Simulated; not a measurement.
## Molecular dynamics of GeH₄O (part 1 of 4)

The run: molecular dynamics of GeH₄O. Method and program: RKS r2SCAN-D4/def2-SVP.

It belongs to a series of runs on one base structure; here: dynamics from the highest image of the converged band. Figures and captions count atoms from 1; the log counts them from 0 in places.

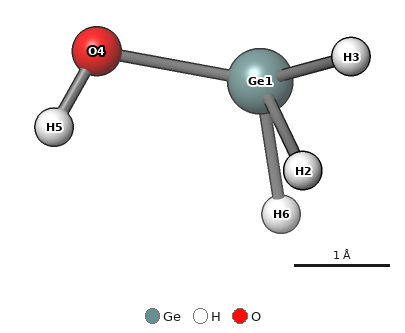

Figure 1. The input geometry (ball-and-stick view, seen at a tilt; atoms are numbered from 1 in the order of the input). Sticks mark near contacts. Bond lengths as drawn: Ge–H 1.54 to 1.76 Å, Ge–O 1.79 Å and H–O 0.97 Å.

**Key numbers**

```json
{"quantity": "outcome", "value": "finished"}
{"quantity": "mean temperature over the second half", "value": "2302 K"}
{"quantity": "trajectory", "value": "200 steps, 100 fs"}
{"quantity": "ensemble", "value": "nve"}
{"quantity": "temperature in the input", "value": "300.0 K"}
{"quantity": "time step", "value": "0.5 fs"}
{"quantity": "potential energy (last step)", "value": "−58618.2834 eV"}
{"quantity": "mean-field energy (last step)", "value": "−58618.2686 eV"}
{"quantity": "largest force (length of the vector) (last step)", "value": "1.561 eV/Å"}
{"quantity": "hardware", "value": "1 thread of Arm Neoverse V2, 24 GiB of memory available, shared host"}
{"quantity": "wall time", "value": "6.6 min"}
{"quantity": "peak memory", "value": "0.11 GiB"}
```

**Remarks**

So short a trajectory is not equilibrated.

**Input**
```yaml
crystal:
  periodic: [false, false, false]
  atoms:
    - { symbol: Ge, position_ang: [0.302778, -0.078425, -0.532582] }
    - { symbol: H, position_ang: [0.389972, -0.056591, 1.222375] }
    - { symbol: H, position_ang: [1.453237, 0.194618, 0.482472] }
    - { symbol: O, position_ang: [-0.755519, 1.34409, -0.793221] }
    - { symbol: H, position_ang: [-1.515858, 1.336049, -0.197128] }
    - { symbol: H, position_ang: [-0.49391, -1.346643, -0.164217] }
basis:
  gaussian: { orbitals: def2-SVP }
hamiltonian:
  xc: r2scan
  dispersion: d4
md:
  timestep: 0.5
  n_steps: 200
  ensemble: nve
  temperature: 300.0
  initial_velocities: maxwell_boltzmann
  seed: 4432
```

Run as:
```bash
dft run input.yaml --threads 1 --pin off --max-ram 2048MiB --backend cpu --events-out ev --progress --plain --runs-dir out
```

**What the program printed**
```
Engine: dft, aarch64-unknown-linux-gnu
Functional definition: r2SCAN
  parameter k0 = 0.174
  parameter k1 = 0.065
  parameter a1 = 4.9479
  exchange = r2scan_x(k0 = k0, k1 = k1, a1 = a1)
  correlation = r2scan_c
726 factors; their error is unknown
mean field evaluation 1: about -58613.6721 eV, gradient 5.1e1 eV
mean field evaluation 2: about -58564.3730 eV, gradient 1.4e2 eV
mean field evaluation 4: about -58617.3588 eV, gradient 1.4e1 eV
mean field evaluation 8: about -58618.1942 eV, gradient 1.9e-1 eV
mean field evaluation 16: about -58618.1530 eV, gradient 2.5e-5 eV
mean field -58618.15295272 eV, -2154.1773882014 hartree, gradient 2.5e-5 eV, S^2 0.000000; 0 other end points of the search recorded, 0 dependent functions left out
the calculation of the forces begins
reference -58618.15296093 eV, -2154.1773885030 hartree; 22, 22 occupied and 44, 44 virtual orbitals, 726 factors
md step     0: t =     0.00 fs  T =   300.0 K  F+E_penalty+E_count = -58618.16855343 eV  E_kin = 0.155112 eV  conserved = -58618.01344143 eV  (27 SCF iters)
these checks for a lower state are left out or cut short: starts, cluster_reference, orbital_swaps, neighbouring_geometries, increment
726 factors; their error is unknown
mean field -58618.14837740 eV, -2154.1772200613 hartree, gradient 1.1e-5 eV, S^2 0.000000; 0 other end points of the search recorded, 0 dependent functions left out
the calculation of the forces begins
reference -58618.14838561 eV, -2154.1772203630 hartree; 22, 22 occupied and 44, 44 virtual orbitals, 726 factors
md step     1: t =     0.50 fs  T =   291.2 K  F+E_penalty+E_count = -58618.16400398 eV  E_kin = 0.150581 eV  conserved = -58618.01342330 eV  (30 SCF iters)
[... from here on the SCF iterations and repeated set-up lines of each step are left out, up to the last step ...]
md step     2: t =     1.00 fs  T =   266.2 K  F+E_penalty+E_count = -58618.15094914 eV  E_kin = 0.137657 eV  conserved = -58618.01329208 eV  (30 SCF iters)
md step     3: t =     1.50 fs  T =   229.3 K  F+E_penalty+E_count = -58618.13162310 eV  E_kin = 0.118550 eV  conserved = -58618.01307321 eV  (30 SCF iters)
md step     4: t =     2.00 fs  T =   187.2 K  F+E_penalty+E_count = -58618.10961049 eV  E_kin = 0.096797 eV  conserved = -58618.01281346 eV  (31 SCF iters)
md step     5: t =     2.50 fs  T =   148.0 K  F+E_penalty+E_count = -58618.08908764 eV  E_kin = 0.076514 eV  conserved = -58618.01257381 eV  (31 SCF iters)
md step     6: t =     3.00 fs  T =   118.9 K  F+E_penalty+E_count = -58618.07386477 eV  E_kin = 0.061451 eV  conserved = -58618.01241379 eV  (31 SCF iters)
md step     7: t =     3.50 fs  T =   104.6 K  F+E_penalty+E_count = -58618.06646499 eV  E_kin = 0.054092 eV  conserved = -58618.01237312 eV  (29 SCF iters)
md step     8: t =     4.00 fs  T =   106.5 K  F+E_penalty+E_count = -58618.06753607 eV  E_kin = 0.055083 eV  conserved = -58618.01245343 eV  (29 SCF iters)
md step     9: t =     4.50 fs  T =   122.3 K  F+E_penalty+E_count = -58618.07584113 eV  E_kin = 0.063224 eV  conserved = -58618.01261688 eV  (29 SCF iters)
md step    10: t =     5.00 fs  T =   147.1 K  F+E_penalty+E_count = -58618.08883600 eV  E_kin = 0.076031 eV  conserved = -58618.01280462 eV  (29 SCF iters)
md step    11: t =     5.50 fs  T =   175.2 K  F+E_penalty+E_count = -58618.10354911 eV  E_kin = 0.090581 eV  conserved = -58618.01296763 eV  (29 SCF iters)
md step    12: t =     6.00 fs  T =   201.6 K  F+E_penalty+E_count = -58618.11732761 eV  E_kin = 0.104243 eV  conserved = -58618.01308478 eV  (29 SCF iters)
md step    13: t =     6.50 fs  T =   222.4 K  F+E_penalty+E_count = -58618.12816732 eV  E_kin = 0.115006 eV  conserved = -58618.01316114 eV  (29 SCF iters)
md step    14: t =     7.00 fs  T =   234.9 K  F+E_penalty+E_count = -58618.13466753 eV  E_kin = 0.121461 eV  conserved = -58618.01320666 eV  (29 SCF iters)
md step    15: t =     7.50 fs  T =   237.3 K  F+E_penalty+E_count = -58618.13591488 eV  E_kin = 0.122696 eV  conserved = -58618.01321910 eV  (29 SCF iters)
md step    16: t =     8.00 fs  T =   228.9 K  F+E_penalty+E_count = -58618.13154794 eV  E_kin = 0.118364 eV  conserved = -58618.01318359 eV  (29 SCF iters)
md step    17: t =     8.50 fs  T =   210.6 K  F+E_penalty+E_count = -58618.12199008 eV  E_kin = 0.108901 eV  conserved = -58618.01308924 eV  (29 SCF iters)
md step    18: t =     9.00 fs  T =   185.1 K  F+E_penalty+E_count = -58618.10862174 eV  E_kin = 0.095679 eV  conserved = -58618.01294289 eV  (28 SCF iters)
md step    19: t =     9.50 fs  T =   156.5 K  F+E_penalty+E_count = -58618.09368777 eV  E_kin = 0.080921 eV  conserved = -58618.01276653 eV  (29 SCF iters)
md step    20: t =    10.00 fs  T =   130.2 K  F+E_penalty+E_count = -58618.07992547 eV  E_kin = 0.067330 eV  conserved = -58618.01259564 eV  (30 SCF iters)
md step    21: t =    10.50 fs  T =   111.3 K  F+E_penalty+E_count = -58618.07001795 eV  E_kin = 0.057556 eV  conserved = -58618.01246190 eV  (31 SCF iters)
md step    22: t =    11.00 fs  T =   103.8 K  F+E_penalty+E_count = -58618.06607742 eV  E_kin = 0.053690 eV  conserved = -58618.01238761 eV  (31 SCF iters)
md step    23: t =    11.50 fs  T =   110.1 K  F+E_penalty+E_count = -58618.06929041 eV  E_kin = 0.056912 eV  conserved = -58618.01237891 eV  (29 SCF iters)
md step    24: t =    12.00 fs  T =   130.3 K  F+E_penalty+E_count = -58618.07981354 eV  E_kin = 0.067387 eV  conserved = -58618.01242620 eV  (29 SCF iters)
md step    25: t =    12.50 fs  T =   163.3 K  F+E_penalty+E_count = -58618.09692630 eV  E_kin = 0.084419 eV  conserved = -58618.01250725 eV  (29 SCF iters)
md step    26: t =    13.00 fs  T =   206.5 K  F+E_penalty+E_count = -58618.11938575 eV  E_kin = 0.106791 eV  conserved = -58618.01259482 eV  (29 SCF iters)
md step    27: t =    13.50 fs  T =   257.6 K  F+E_penalty+E_count = -58618.14585611 eV  E_kin = 0.133187 eV  conserved = -58618.01266907 eV  (29 SCF iters)
md step    28: t =    14.00 fs  T =   314.3 K  F+E_penalty+E_count = -58618.17522761 eV  E_kin = 0.162503 eV  conserved = -58618.01272503 eV  (29 SCF iters)
md step    29: t =    14.50 fs  T =   375.0 K  F+E_penalty+E_count = -58618.20668118 eV  E_kin = 0.193901 eV  conserved = -58618.01277970 eV  (28 SCF iters)
md step    30: t =    15.00 fs  T =   438.3 K  F+E_penalty+E_count = -58618.23946724 eV  E_kin = 0.226616 eV  conserved = -58618.01285120 eV  (26 SCF iters)
md step    31: t =    15.50 fs  T =   502.3 K  F+E_penalty+E_count = -58618.27263570 eV  E_kin = 0.259696 eV  conserved = -58618.01294000 eV  (26 SCF iters)
md step    32: t =    16.00 fs  T =   564.8 K  F+E_penalty+E_count = -58618.30504271 eV  E_kin = 0.292029 eV  conserved = -58618.01301395 eV  (27 SCF iters)
md step    33: t =    16.50 fs  T =   624.4 K  F+E_penalty+E_count = -58618.33584156 eV  E_kin = 0.322824 eV  conserved = -58618.01301720 eV  (26 SCF iters)
md step    34: t =    17.00 fs  T =   681.6 K  F+E_penalty+E_count = -58618.36531293 eV  E_kin = 0.352412 eV  conserved = -58618.01290073 eV  (26 SCF iters)
md step    35: t =    17.50 fs  T =   740.6 K  F+E_penalty+E_count = -58618.39558567 eV  E_kin = 0.382931 eV  conserved = -58618.01265437 eV  (26 SCF iters)
md step    36: t =    18.00 fs  T =   809.3 K  F+E_penalty+E_count = -58618.43076246 eV  E_kin = 0.418439 eV  conserved = -58618.01232303 eV  (25 SCF iters)
md step    37: t =    18.50 fs  T =   897.8 K  F+E_penalty+E_count = -58618.47621039 eV  E_kin = 0.464212 eV  conserved = -58618.01199798 eV  (25 SCF iters, 3 dispersion substeps)
md step    38: t =    19.00 fs  T =  1016.1 K  F+E_penalty+E_count = -58618.53716359 eV  E_kin = 0.525378 eV  conserved = -58618.01178598 eV  (25 SCF iters, 3 dispersion substeps)
md step    39: t =    19.50 fs  T =  1170.8 K  F+E_penalty+E_count = -58618.61711632 eV  E_kin = 0.605349 eV  conserved = -58618.01176686 eV  (27 SCF iters, 3 dispersion substeps)
md step    40: t =    20.00 fs  T =  1362.9 K  F+E_penalty+E_count = -58618.71662875 eV  E_kin = 0.704667 eV  conserved = -58618.01196215 eV  (25 SCF iters, 3 dispersion substeps)
md step    41: t =    20.50 fs  T =  1587.3 K  F+E_penalty+E_count = -58618.83302304 eV  E_kin = 0.820695 eV  conserved = -58618.01232761 eV  (25 SCF iters, 3 dispersion substeps)
md step    42: t =    21.00 fs  T =  1834.1 K  F+E_penalty+E_count = -58618.96107874 eV  E_kin = 0.948307 eV  conserved = -58618.01277151 eV  (25 SCF iters, 3 dispersion substeps)
md step    43: t =    21.50 fs  T =  2091.2 K  F+E_penalty+E_count = -58619.09442377 eV  E_kin = 1.081228 eV  conserved = -58618.01319604 eV  (25 SCF iters, 3 dispersion substeps)
md step    44: t =    22.00 fs  T =  2347.0 K  F+E_penalty+E_count = -58619.22704389 eV  E_kin = 1.213514 eV  conserved = -58618.01352942 eV  (25 SCF iters, 3 dispersion substeps)
md step    45: t =    22.50 fs  T =  2592.9 K  F+E_penalty+E_count = -58619.35437333 eV  E_kin = 1.340624 eV  conserved = -58618.01374909 eV  (25 SCF iters, 3 dispersion substeps)
md step    46: t =    23.00 fs  T =  2823.3 K  F+E_penalty+E_count = -58619.47364017 eV  E_kin = 1.459761 eV  conserved = -58618.01387914 eV  (25 SCF iters, 3 dispersion substeps)
md step    47: t =    23.50 fs  T =  3035.6 K  F+E_penalty+E_count = -58619.58348870 eV  E_kin = 1.569518 eV  conserved = -58618.01397068 eV  (25 SCF iters, 3 dispersion substeps)
md step    48: t =    24.00 fs  T =  3228.2 K  F+E_penalty+E_count = -58619.68318826 eV  E_kin = 1.669117 eV  conserved = -58618.01407174 eV  (25 SCF iters, 3 dispersion substeps)
md step    49: t =    24.50 fs  T =  3399.6 K  F+E_penalty+E_count = -58619.77190077 eV  E_kin = 1.757705 eV  conserved = -58618.01419550 eV  (24 SCF iters, 3 dispersion substeps)
md step    50: t =    25.00 fs  T =  3547.3 K  F+E_penalty+E_count = -58619.84843085 eV  E_kin = 1.834109 eV  conserved = -58618.01432198 eV  (24 SCF iters, 3 dispersion substeps)
md step    51: t =    25.50 fs  T =  3669.1 K  F+E_penalty+E_count = -58619.91150182 eV  E_kin = 1.897083 eV  conserved = -58618.01441925 eV  (24 SCF iters, 3 dispersion substeps)
md step    52: t =    26.00 fs  T =  3763.3 K  F+E_penalty+E_count = -58619.96023811 eV  E_kin = 1.945774 eV  conserved = -58618.01446373 eV  (24 SCF iters, 3 dispersion substeps)
md step    53: t =    26.50 fs  T =  3829.7 K  F+E_penalty+E_count = -58619.99453544 eV  E_kin = 1.980087 eV  conserved = -58618.01444848 eV  (23 SCF iters, 3 dispersion substeps)
md step    54: t =    27.00 fs  T =  3869.6 K  F+E_penalty+E_count = -58620.01514208 eV  E_kin = 2.000748 eV  conserved = -58618.01439428 eV  (24 SCF iters, 3 dispersion substeps)
md step    55: t =    27.50 fs  T =  3885.7 K  F+E_penalty+E_count = -58620.02338265 eV  E_kin = 2.009056 eV  conserved = -58618.01432648 eV  (23 SCF iters, 3 dispersion substeps)
md step    56: t =    28.00 fs  T =  3880.8 K  F+E_penalty+E_count = -58620.02077027 eV  E_kin = 2.006507 eV  conserved = -58618.01426278 eV  (25 SCF iters, 3 dispersion substeps)
md step    57: t =    28.50 fs  T =  3857.4 K  F+E_penalty+E_count = -58620.00867414 eV  E_kin = 1.994453 eV  conserved = -58618.01422077 eV  (25 SCF iters, 3 dispersion substeps)
md step    58: t =    29.00 fs  T =  3817.6 K  F+E_penalty+E_count = -58619.98807846 eV  E_kin = 1.973876 eV  conserved = -58618.01420248 eV  (25 SCF iters, 3 dispersion substeps)
md step    59: t =    29.50 fs  T =  3762.5 K  F+E_penalty+E_count = -58619.95954749 eV  E_kin = 1.945347 eV  conserved = -58618.01420042 eV  (25 SCF iters, 3 dispersion substeps)
md step    60: t =    30.00 fs  T =  3692.5 K  F+E_penalty+E_count = -58619.92335209 eV  E_kin = 1.909152 eV  conserved = -58618.01420044 eV  (25 SCF iters, 3 dispersion substeps)
md step    61: t =    30.50 fs  T =  3608.1 K  F+E_penalty+E_count = -58619.87969823 eV  E_kin = 1.865509 eV  conserved = -58618.01418918 eV  (26 SCF iters, 3 dispersion substeps)
md step    62: t =    31.00 fs  T =  3509.9 K  F+E_penalty+E_count = -58619.82892996 eV  E_kin = 1.814763 eV  conserved = -58618.01416684 eV  (25 SCF iters, 3 dispersion substeps)
md step    63: t =    31.50 fs  T =  3398.9 K  F+E_penalty+E_count = -58619.77153357 eV  E_kin = 1.757384 eV  conserved = -58618.01414945 eV  (25 SCF iters, 3 dispersion substeps)
md step    64: t =    32.00 fs  T =  3275.8 K  F+E_penalty+E_count = -58619.70789080 eV  E_kin = 1.693728 eV  conserved = -58618.01416319 eV  (25 SCF iters, 3 dispersion substeps)
md step    65: t =    32.50 fs  T =  3140.3 K  F+E_penalty+E_count = -58619.63788877 eV  E_kin = 1.623663 eV  conserved = -58618.01422567 eV  (25 SCF iters, 3 dispersion substeps)
md step    66: t =    33.00 fs  T =  2990.7 K  F+E_penalty+E_count = -58619.56066196 eV  E_kin = 1.546334 eV  conserved = -58618.01432798 eV  (25 SCF iters, 3 dispersion substeps)
md step    67: t =    33.50 fs  T =  2824.4 K  F+E_penalty+E_count = -58619.47475493 eV  E_kin = 1.460329 eV  conserved = -58618.01442573 eV  (25 SCF iters, 3 dispersion substeps)
md step    68: t =    34.00 fs  T =  2638.7 K  F+E_penalty+E_count = -58619.37879076 eV  E_kin = 1.364331 eV  conserved = -58618.01445930 eV  (27 SCF iters, 3 dispersion substeps)
md step    69: t =    34.50 fs  T =  2433.1 K  F+E_penalty+E_count = -58619.27240091 eV  E_kin = 1.258026 eV  conserved = -58618.01437502 eV  (27 SCF iters, 3 dispersion substeps)
md step    70: t =    35.00 fs  T =  2210.5 K  F+E_penalty+E_count = -58619.15704134 eV  E_kin = 1.142892 eV  conserved = -58618.01414945 eV  (27 SCF iters, 3 dispersion substeps)
md step    71: t =    35.50 fs  T =  1977.7 K  F+E_penalty+E_count = -58619.03636134 eV  E_kin = 1.022567 eV  conserved = -58618.01379402 eV  (27 SCF iters, 3 dispersion substeps)
md step    72: t =    36.00 fs  T =  1745.9 K  F+E_penalty+E_count = -58618.91604756 eV  E_kin = 0.902704 eV  conserved = -58618.01334395 eV  (27 SCF iters, 3 dispersion substeps)
md step    73: t =    36.50 fs  T =  1528.7 K  F+E_penalty+E_count = -58618.80326541 eV  E_kin = 0.790415 eV  conserved = -58618.01285083 eV  (27 SCF iters, 3 dispersion substeps)
md step    74: t =    37.00 fs  T =  1341.3 K  F+E_penalty+E_count = -58618.70586585 eV  E_kin = 0.693497 eV  conserved = -58618.01236901 eV  (27 SCF iters, 3 dispersion substeps)
md step    75: t =    37.50 fs  T =  1198.3 K  F+E_penalty+E_count = -58618.63150737 eV  E_kin = 0.619554 eV  conserved = -58618.01195327 eV  (27 SCF iters, 3 dispersion substeps)
md step    76: t =    38.00 fs  T =  1112.3 K  F+E_penalty+E_count = -58618.58678136 eV  E_kin = 0.575129 eV  conserved = -58618.01165236 eV  (27 SCF iters, 3 dispersion substeps)
md step    77: t =    38.50 fs  T =  1092.6 K  F+E_penalty+E_count = -58618.57643627 eV  E_kin = 0.564932 eV  conserved = -58618.01150384 eV  (27 SCF iters, 3 dispersion substeps)
md step    78: t =    39.00 fs  T =  1143.5 K  F+E_penalty+E_count = -58618.60277770 eV  E_kin = 0.591247 eV  conserved = -58618.01153039 eV  (27 SCF iters, 3 dispersion substeps)
md step    79: t =    39.50 fs  T =  1264.1 K  F+E_penalty+E_count = -58618.66530851 eV  E_kin = 0.653569 eV  conserved = -58618.01173924 eV  (25 SCF iters, 3 dispersion substeps)
md step    80: t =    40.00 fs  T =  1447.7 K  F+E_penalty+E_count = -58618.76062399 eV  E_kin = 0.748502 eV  conserved = -58618.01212214 eV  (25 SCF iters, 3 dispersion substeps)
md step    81: t =    40.50 fs  T =  1682.4 K  F+E_penalty+E_count = -58618.88254264 eV  E_kin = 0.869886 eV  conserved = -58618.01265705 eV  (26 SCF iters, 3 dispersion substeps)
md step    82: t =    41.00 fs  T =  1951.8 K  F+E_penalty+E_count = -58619.02246658 eV  E_kin = 1.009166 eV  conserved = -58618.01330043 eV  (25 SCF iters, 3 dispersion substeps)
md step    83: t =    41.50 fs  T =  2236.0 K  F+E_penalty+E_count = -58619.17006860 eV  E_kin = 1.156085 eV  conserved = -58618.01398345 eV  (25 SCF iters, 3 dispersion substeps)
md step    84: t =    42.00 fs  T =  2513.9 K  F+E_penalty+E_count = -58619.31438345 eV  E_kin = 1.299769 eV  conserved = -58618.01461480 eV  (25 SCF iters, 3 dispersion substeps)
md step    85: t =    42.50 fs  T =  2766.0 K  F+E_penalty+E_count = -58619.44522887 eV  E_kin = 1.430126 eV  conserved = -58618.01510321 eV  (25 SCF iters, 3 dispersion substeps)
md step    86: t =    43.00 fs  T =  2977.0 K  F+E_penalty+E_count = -58619.55462309 eV  E_kin = 1.539232 eV  conserved = -58618.01539095 eV  (25 SCF iters, 3 dispersion substeps)
md step    87: t =    43.50 fs  T =  3137.6 K  F+E_penalty+E_count = -58619.63773177 eV  E_kin = 1.622265 eV  conserved = -58618.01546673 eV  (25 SCF iters, 3 dispersion substeps)
md step    88: t =    44.00 fs  T =  3244.9 K  F+E_penalty+E_count = -58619.69309350 eV  E_kin = 1.677736 eV  conserved = -58618.01535784 eV  (25 SCF iters, 3 dispersion substeps)
md step    89: t =    44.50 fs  T =  3301.6 K  F+E_penalty+E_count = -58619.72216604 eV  E_kin = 1.707037 eV  conserved = -58618.01512913 eV  (25 SCF iters, 3 dispersion substeps)
md step    90: t =    45.00 fs  T =  3314.1 K  F+E_penalty+E_count = -58619.72836667 eV  E_kin = 1.713522 eV  conserved = -58618.01484441 eV  (25 SCF iters, 3 dispersion substeps)
md step    91: t =    45.50 fs  T =  3290.8 K  F+E_penalty+E_count = -58619.71601823 eV  E_kin = 1.701453 eV  conserved = -58618.01456545 eV  (25 SCF iters, 3 dispersion substeps)
md step    92: t =    46.00 fs  T =  3239.8 K  F+E_penalty+E_count = -58619.68941287 eV  E_kin = 1.675087 eV  conserved = -58618.01432621 eV  (25 SCF iters, 3 dispersion substeps)
md step    93: t =    46.50 fs  T =  3168.2 K  F+E_penalty+E_count = -58619.65223741 eV  E_kin = 1.638099 eV  conserved = -58618.01413810 eV  (24 SCF iters, 3 dispersion substeps)
md step    94: t =    47.00 fs  T =  3081.8 K  F+E_penalty+E_count = -58619.60740231 eV  E_kin = 1.593414 eV  conserved = -58618.01398802 eV  (25 SCF iters, 3 dispersion substeps)
md step    95: t =    47.50 fs  T =  2985.1 K  F+E_penalty+E_count = -58619.55724082 eV  E_kin = 1.543391 eV  conserved = -58618.01384987 eV  (24 SCF iters, 3 dispersion substeps)
md step    96: t =    48.00 fs  T =  2882.2 K  F+E_penalty+E_count = -58619.50389594 eV  E_kin = 1.490192 eV  conserved = -58618.01370403 eV  (25 SCF iters, 3 dispersion substeps)
md step    97: t =    48.50 fs  T =  2777.5 K  F+E_penalty+E_count = -58619.44961506 eV  E_kin = 1.436064 eV  conserved = -58618.01355071 eV  (24 SCF iters, 3 dispersion substeps)
md step    98: t =    49.00 fs  T =  2675.4 K  F+E_penalty+E_count = -58619.39672184 eV  E_kin = 1.383304 eV  conserved = -58618.01341805 eV  (25 SCF iters, 3 dispersion substeps)
md step    99: t =    49.50 fs  T =  2579.7 K  F+E_penalty+E_count = -58619.34717530 eV  E_kin = 1.333828 eV  conserved = -58618.01334743 eV  (25 SCF iters, 3 dispersion substeps)
md step   100: t =    50.00 fs  T =  2492.2 K  F+E_penalty+E_count = -58619.30194050 eV  E_kin = 1.288575 eV  conserved = -58618.01336509 eV  (25 SCF iters, 3 dispersion substeps)
```
